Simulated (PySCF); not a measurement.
**C6H15NOSi (SMILES [H]/N=C/C(C)(C)[SiH2]COC): density, localisation and related maps**

Input file:

```
{"job": {"kind": "nmr", "xc": "PBE0", "basis": "pcSseg-1"}, "charge": 0, "multiplicity": 1}
C      3.255670     0.362362     0.576224
O      2.051272    -0.305071     0.843747
C      1.570013    -1.057101    -0.254803
Si    -0.213688    -1.491621     0.244806
C     -1.336959     0.046593    -0.089502
C     -1.556721     0.233997    -1.590219
C     -2.682552    -0.145043     0.611733
C     -0.618848     1.213291     0.489857
N      0.020578     2.021683    -0.231062
H      3.129196     1.092568    -0.233214
H      3.542808     0.878823     1.490562
H      4.045187    -0.344926     0.292105
H      2.207686    -1.934930    -0.421960
H      1.603890    -0.450757    -1.168211
H     -0.216722    -1.819551     1.671847
H     -0.728898    -2.612118    -0.553837
H     -2.017652    -0.649573    -2.026089
H     -0.613327     0.431877    -2.089345
H     -2.207454     1.089467    -1.764181
H     -3.330090     0.713300     0.434161
H     -3.182123    -1.032164     0.229549
H     -2.555653    -0.261969     1.685732
H     -0.679905     1.277622     1.586936
H      0.502557     2.763005     0.272721
```

Launched as:

```sh
OMP_NUM_THREADS=1 python probes_run.py task.json out
```

Geometry: GFN2-xTB.

Level of theory: PBE0/pcSseg-1, SCF density, gas phase, non-relativistic in PySCF 2.14.0.

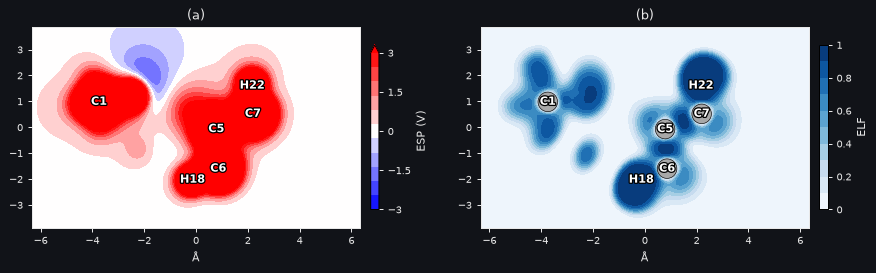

Figure 1. (a) molecular electrostatic potential; (b) electron localisation function on the plane of atoms C6, C5 and C7. Grey discs cover the atomic cores in the ELF map.

> What does the map show?

Atoms in the plane: C and H. C–C (1.53 Å): the ELF peaks at about 0.95 between the atoms (localised, covalent bonding). C–H (1.09 Å): the ELF climbs to about 1 towards the hydrogen, as it does in any bond to H; an ordinary covalent bond to hydrogen. In this plane, outside the dense part of the molecule, the potential is most negative (−1.9 V) near O2, which lies off the plane.

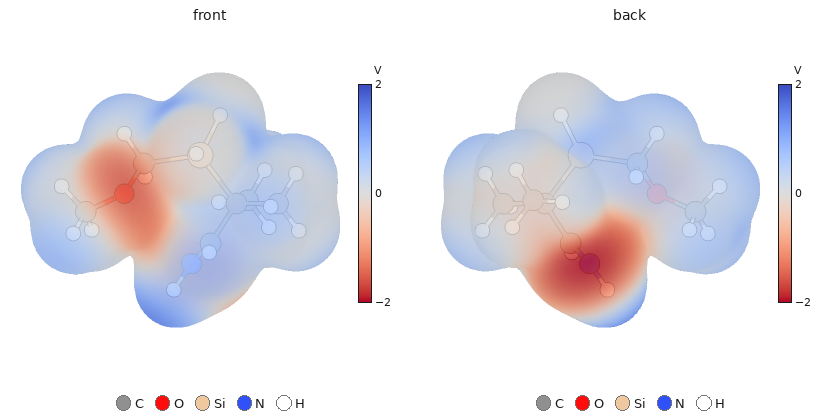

Figure 2. The electrostatic potential painted on the density surface at 0.002 e/bohr³, seen from the front and from behind; the colour scale runs from red (negative) to blue (positive).

> Describe the electrostatic potential map.

The most negative region (about −1.8 V, or −42 kcal/mol for a unit charge) lies over N9, the most positive (about +1.3 V, or +30 kcal/mol for a unit charge) over H24. N9 is a likely acceptor of a hydrogen bond.

> What dipole moment does the calculation give?

Its dipole moment is 0.68 D.

Timing: the PBE0/pcSseg-1 NMR shielding run behind this (24 atoms in its input) took 95 s on one thread of Arm Neoverse V1, with a peak memory of 1.1 GiB. The host was shared, so the time is rough.
